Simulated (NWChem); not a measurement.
## Single-point calculation of CHF₃ (charge −1) (part 1 of 3)

The run: single-point calculation of CHF₃, charge −1, multiplicity 2. Method and program: HF/3-21G, UHF (NWChem 7.3.0).

The geometry is that of the parent species in another charge or spin state. The geometry comes from this level: PBE0-D4/def2-TZVP.

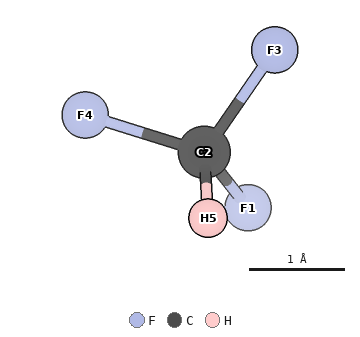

Fig. 1: The structure (ball-and-stick view, seen at a tilt; atoms are numbered from 1 in the order of the input).

**The input**
```
start a
memory total 2200 mb
charge -1
geometry units au noautosym nocenter noautoz
   F   -1.26356537  -0.62304270   2.03937354
   C    0.03684966   0.10650496   0.01288793
   F    1.97920466  -1.46221338  -0.29757517
   F   -1.45994571  -0.06631049  -2.00201365
   H    0.70745677   2.04508051   0.24730846
end
basis spherical bse
   * library 3-21G
end
scf
   doublet
   uhf
   thresh 1e-08
   maxiter 80
   print medium
end
task scf energy
```

Run as:
```bash
nwchem a.nw > a.out
```

**Output**
```
Northwest Computational Chemistry Package (NWChem) 7.3.0
             --------------------------------------------------------

           Job information
           ---------------

    nwchem branch   = 7.3.0
    use scalapack   = T
    input           = a.nw
    prefix          = a.
    data base       = ./a.db
    status          = startup
    nproc           =        1

           Memory information
           ------------------

    heap     =     72089600 doubles =      550.0 Mbytes
    stack    =     72089597 doubles =      550.0 Mbytes
    global   =    144179200 doubles =     1100.0 Mbytes (distinct from heap & stack)
    total    =    288358397 doubles =     2200.0 Mbytes
    verify   = yes
    hardfail = no

           Directory information
           ---------------------

  0 permanent = .
  0 scratch   = .

                                NWChem Input Module
                                -------------------

                             Geometry "geometry" -> ""
                             -------------------------

 Output coordinates in a.u. (scale by  1.000000000 to convert to a.u.)

  No.       Tag          Charge          X              Y              Z
 ---- ---------------- ---------- -------------- -------------- --------------
    1 F                    9.0000    -1.26356537    -0.62304270     2.03937354
    2 C                    6.0000     0.03684966     0.10650496     0.01288793
    3 F                    9.0000     1.97920466    -1.46221338    -0.29757517
    4 F                    9.0000    -1.45994571    -0.06631049    -2.00201365
    5 H                    1.0000     0.70745677     2.04508051     0.24730846

      Atomic Mass
      -----------

      F                 18.998400
      C                 12.000000
      H                  1.007825

 Effective nuclear repulsion energy (a.u.)     133.9529344055

            Nuclear Dipole moment (a.u.)
            ----------------------------
        X                 Y               Z
 ---------------- ---------------- ----------------
    -5.7702030500   -16.6799888600    -2.0173014800

            XYZ format geometry
            -------------------
     5
 geometry
 F                    -0.66865005    -0.32970002     1.07919008
 C                     0.01950000     0.05636000     0.00682000
 F                     1.04735008    -0.77377005    -0.15747001
 F                    -0.77257005    -0.03509000    -1.05942008
 H                     0.37437003     1.08221008     0.13087001

 ==============================================================================
                                internuclear distances
 ------------------------------------------------------------------------------
       center one      |      center two      | atomic units |       a.u.
 ------------------------------------------------------------------------------
    2 C                |   1 F                |     2.51594  |     2.51594
    3 F                |   2 C                |     2.51595  |     2.51595
    4 F                |   2 C                |     2.51597  |     2.51597
    5 H                |   2 C                |     2.06464  |     2.06464
 ------------------------------------------------------------------------------
                         number of included internuclear distances:          4
 ==============================================================================

 ==============================================================================
                                 internuclear angles
 ------------------------------------------------------------------------------
        center 1       |       center 2       |       center 3       |  degrees
 ------------------------------------------------------------------------------
    1 F                |   2 C                |   3 F                |   108.52
    1 F                |   2 C                |   4 F                |   108.52
    1 F                |   2 C                |   5 H                |   110.41
    3 F                |   2 C                |   4 F                |   108.52
    3 F                |   2 C                |   5 H                |   110.41
    4 F                |   2 C                |   5 H                |   110.41
 ------------------------------------------------------------------------------
                            number of included internuclear angles:          6
 ==============================================================================

 Summary of "ao basis" -> "" (spherical)
 ------------------------------------------------------------------------------
       Tag                 Description            Shells   Functions and Types
 ---------------- ------------------------------  ------  ---------------------
 *                           3-21G                    on all atoms

                      Basis "ao basis" -> "ao basis" (spherical)
                      -----
  [basis functions not shown]

 Summary of "ao basis" -> "ao basis" (spherical)
 ------------------------------------------------------------------------------
       Tag                 Description            Shells   Functions and Types
 ---------------- ------------------------------  ------  ---------------------
 F                           3-21G                   5        9   3s2p
 C                           3-21G                   5        9   3s2p
 H                           3-21G                   2        2   2s

                                 NWChem SCF Module
                                 -----------------

  ao basis        = "ao basis"
  functions       =    38
  atoms           =     5
  alpha electrons =    18
  beta  electrons =    17
  charge          =  -1.00
  wavefunction    = UHF
  input vectors   = atomic
  output vectors  = ./a.movecs
  use symmetry    = F
  symmetry adapt  = F

 Summary of "ao basis" -> "ao basis" (spherical)
 ------------------------------------------------------------------------------
       Tag                 Description            Shells   Functions and Types
 ---------------- ------------------------------  ------  ---------------------
 F                           3-21G                   5        9   3s2p
 C                           3-21G                   5        9   3s2p
 H                           3-21G                   2        2   2s

 Forming initial guess at       0.0s

      Superposition of Atomic Density Guess
      -------------------------------------

 Sum of atomic energies:        -334.53203233

 Renormalizing density from      34.00 to     35

      Non-variational initial energy
      ------------------------------

 Total energy =    -341.346136
 1-e energy   =    -755.298223
 2-e energy   =     279.999153
 HOMO         =       0.586773
 LUMO         =       0.739095

 Starting SCF solution at       0.0s

 ----------------------------------------------
         Quadratically convergent UHF

 Convergence threshold     :          1.000E-08
 Maximum no. of iterations :           80
 Integral*density screening:          1.000E-10
 ----------------------------------------------

              iter       energy          gnorm     gmax       time
             ----- ------------------- --------- --------- --------
                 1     -334.5594079411  1.06D+00  2.31D-01      0.0
                 2     -334.6854041812  2.57D-01  5.47D-02      0.1
                 3     -334.6933821422  1.63D-02  9.38D-03      0.1
                 4     -334.6935750633  4.24D-04  1.16D-04      0.2
                 5     -334.6935750893  8.01D-08  2.83D-08      0.3
                 6     -334.6935750893  4.91D-10  1.44D-10      0.4

       Final UHF  results
       ------------------

         Total SCF energy =   -334.693575089280
      One electron energy =   -742.106842624545
      Two electron energy =    273.460333129804
 Nuclear repulsion energy =    133.952934405461

                       Sz =      0.5000
                 Sz(Sz+1) =      0.7500
                      S^2 =      0.7530

        Time for solution =      0.4s

          Final alpha eigenvalues
          -----------------------

              1
    1  -25.9403
    2  -25.9391
    3  -25.9390
    4  -11.0890
    5   -1.4643
    6   -1.3648
    7   -1.3648
    8   -0.6947
    9   -0.5688
   10   -0.5438
   11   -0.5438
   12   -0.4345
   13   -0.4345
   14   -0.3911
   15   -0.3911
   16   -0.3797
   17   -0.2966
   18    0.2342
   19    0.6740
   20    0.6740
   21    0.7272
   22    1.1853
   23    1.1853
   24    1.2110
   25    1.5191
   26    1.7625
   27    2.3671
   28    2.3671

          Final beta eigenvalues
          ----------------------

              1
    1  -25.9404
    2  -25.9391
    3  -25.9391
    4  -11.0691
    5   -1.4608
    6   -1.3645
    7   -1.3645
    8   -0.6746
    9   -0.5411
   10   -0.5405
   11   -0.5405
   12   -0.4315
   13   -0.4315
   14   -0.3920
   15   -0.3920
   16   -0.3802
   17   -0.2389
   18    0.6847
   19    0.6886
   20    0.6886
   21    0.7429
   22    1.2050
   23    1.2050
   24    1.2385
   25    1.5476
   26    1.8282
   27    2.3687
   28    2.3687

                    UHF Final Alpha Molecular Orbital Analysis
                    ------------------------------------------

 Vector    5  Occ=1.000000D+00  E=-1.464318D+00
              MO Center= -1.1D-01, -3.2D-01, -3.9D-02, r^2= 1.5D+00
   Bfn.  Coefficient  Atom+Function         Bfn.  Coefficient  Atom+Function
  ----- ------------  ---------------      ----- ------------  ---------------
     6      0.416061  1 F  s                 24      0.416044  3 F  s
    33      0.416012  4 F  s

 Vector    6  Occ=1.000000D+00  E=-1.364832D+00
              MO Center= -2.7D-02, -4.4D-01,  5.0D-01, r^2= 1.4D+00
   Bfn.  Coefficient  Atom+Function         Bfn.  Coefficient  Atom+Function
  ----- ------------  ---------------      ----- ------------  ---------------
     6      0.623336  1 F  s                 24     -0.492159  3 F  s
     1     -0.193710  1 F  s                  2      0.183652  1 F  s
    19      0.152945  3 F  s

 Vector    7  Occ=1.000000D+00  E=-1.364829D+00
              MO Center= -2.1D-01, -2.4D-01, -5.8D-01, r^2= 1.4D+00
   Bfn.  Coefficient  Atom+Function         Bfn.  Coefficient  Atom+Function
  ----- ------------  ---------------      ----- ------------  ---------------
    33      0.644048  4 F  s                 24     -0.435619  3 F  s
     6     -0.208380  1 F  s                 28     -0.200146  4 F  s
    29      0.189754  4 F  s

 Vector    8  Occ=1.000000D+00  E=-6.947392D-01
              MO Center= -6.2D-02, -1.8D-01, -2.2D-02, r^2= 1.9D+00
   Bfn.  Coefficient  Atom+Function         Bfn.  Coefficient  Atom+Function
  ----- ------------  ---------------      ----- ------------  ---------------
    15      0.330592  2 C  s                  6     -0.247831  1 F  s
    24     -0.247829  3 F  s                 33     -0.247824  4 F  s
    11      0.233204  2 C  s                 36      0.166311  4 F  pz
     9     -0.164841  1 F  pz                10     -0.164854  2 C  s
    25     -0.155684  3 F  px                32      0.151546  4 F  pz

 Vector    9  Occ=1.000000D+00  E=-5.688291D-01
              MO Center= -3.1D-02, -9.1D-02, -1.1D-02, r^2= 1.7D+00
   Bfn.  Coefficient  Atom+Function         Bfn.  Coefficient  Atom+Function
  ----- ------------  ---------------      ----- ------------  ---------------
    13      0.271283  2 C  py                17      0.226620  2 C  py
    35      0.212804  4 F  py                31      0.208660  4 F  py
    25      0.202810  3 F  px                21      0.197574  3 F  px
     8      0.176893  1 F  py                 4      0.173805  1 F  py
     9      0.157853  1 F  pz                 5      0.153463  1 F  pz

 Vector   10  Occ=1.000000D+00  E=-5.438470D-01
              MO Center= -1.9D-01, -2.9D-01, -2.0D-01, r^2= 1.9D+00
   Bfn.  Coefficient  Atom+Function         Bfn.  Coefficient  Atom+Function
  ----- ------------  ---------------      ----- ------------  ---------------
     7      0.270307  1 F  px                36     -0.252162  4 F  pz
     3      0.245216  1 F  px                27      0.236712  3 F  pz
    32     -0.228725  4 F  pz                23      0.214059  3 F  pz
    33      0.201003  4 F  s                 14      0.191766  2 C  pz
    34     -0.181905  4 F  px                30     -0.167297  4 F  px

 Vector   11  Occ=1.000000D+00  E=-5.438465D-01
              MO Center= -4.0D-02, -3.8D-01,  1.2D-01, r^2= 1.9D+00
   Bfn.  Coefficient  Atom+Function         Bfn.  Coefficient  Atom+Function
  ----- ------------  ---------------      ----- ------------  ---------------
     9      0.258572  1 F  pz                 5      0.232449  1 F  pz
    34      0.214505  4 F  px                26      0.212264  3 F  py
    22      0.199022  3 F  py                30      0.193600  4 F  px
    12      0.188049  2 C  px                25     -0.187414  3 F  px
     6      0.179410  1 F  s                 24     -0.168729  3 F  s

 Vector   12  Occ=1.000000D+00  E=-4.344839D-01
              MO Center= -7.5D-02, -4.4D-01,  1.4D-01, r^2= 1.9D+00
   Bfn.  Coefficient  Atom+Function         Bfn.  Coefficient  Atom+Function
  ----- ------------  ---------------      ----- ------------  ---------------
     8      0.317434  1 F  py                26     -0.288457  3 F  py
     4      0.275808  1 F  py                22     -0.249568  3 F  py
     7      0.223088  1 F  px                27     -0.210676  3 F  pz
    34      0.211309  4 F  px                 3      0.190732  1 F  px
    23     -0.179876  3 F  pz                30      0.180035  4 F  px

 Vector   13  Occ=1.000000D+00  E=-4.344827D-01
              MO Center= -2.0D-01, -3.5D-01, -2.3D-01, r^2= 1.9D+00
   Bfn.  Coefficient  Atom+Function         Bfn.  Coefficient  Atom+Function
  ----- ------------  ---------------      ----- ------------  ---------------
    35      0.374239  4 F  py                31      0.325330  4 F  py
    26     -0.266698  3 F  py                 8     -0.242406  1 F  py
    22     -0.230103  3 F  py                 4     -0.208829  1 F  py
    27      0.200190  3 F  pz                 7      0.170275  1 F  px
    23      0.170360  3 F  pz                34      0.166624  4 F  px

 Vector   14  Occ=1.000000D+00  E=-3.910868D-01
              MO Center= -1.2D-01, -3.8D-01,  1.7D-01, r^2= 2.0D+00
   Bfn.  Coefficient  Atom+Function         Bfn.  Coefficient  Atom+Function
  ----- ------------  ---------------      ----- ------------  ---------------
     9      0.324000  1 F  pz                25     -0.277297  3 F  px
     5      0.267439  1 F  pz                21     -0.234019  3 F  px
    36      0.229326  4 F  pz                 8      0.220107  1 F  py
     4      0.210381  1 F  py                32      0.204317  4 F  pz
    27      0.202607  3 F  pz                23      0.186083  3 F  pz

 Vector   15  Occ=1.000000D+00  E=-3.910859D-01
              MO Center= -1.2D-01, -3.3D-01, -2.6D-01, r^2= 2.0D+00
   Bfn.  Coefficient  Atom+Function         Bfn.  Coefficient  Atom+Function
  ----- ------------  ---------------      ----- ------------  ---------------
    25      0.313425  3 F  px                35     -0.296129  4 F  py
    31     -0.272044  4 F  py                21      0.266211  3 F  px
    36      0.223967  4 F  pz                 7      0.200416  1 F  px
     9      0.192832  1 F  pz                 3      0.191661  1 F  px
    34      0.183028  4 F  px                27      0.176401  3 F  pz

 Vector   16  Occ=1.000000D+00  E=-3.796818D-01
              MO Center= -1.3D-01, -3.8D-01, -4.6D-02, r^2= 2.0D+00
   Bfn.  Coefficient  Atom+Function         Bfn.  Coefficient  Atom+Function
  ----- ------------  ---------------      ----- ------------  ---------------
    27      0.355563  3 F  pz                23      0.318926  3 F  pz
     7     -0.302567  1 F  px                34      0.285313  4 F  px
     3     -0.271391  1 F  px                30      0.255914  4 F  px
    36     -0.205610  4 F  pz                32     -0.184424  4 F  pz

 Vector   17  Occ=1.000000D+00  E=-2.966381D-01
              MO Center=  7.2D-02,  2.1D-01,  2.5D-02, r^2= 1.8D+00
   Bfn.  Coefficient  Atom+Function         Bfn.  Coefficient  Atom+Function
  ----- ------------  ---------------      ----- ------------  ---------------
    38      0.334864  5 H  s                 13      0.302143  2 C  py
    26     -0.275072  3 F  py                 8     -0.254707  1 F  py
    35     -0.241206  4 F  py                22     -0.230208  3 F  py
    37      0.222363  5 H  s                  4     -0.218789  1 F  py
    31     -0.211221  4 F  py                15      0.159954  2 C  s
```

Timing: the NWChem run behind this (5 atoms in its input) took 0.92 s on one thread of AMD EPYC 9R45 (Zen 5). The host was shared, so the time is rough.
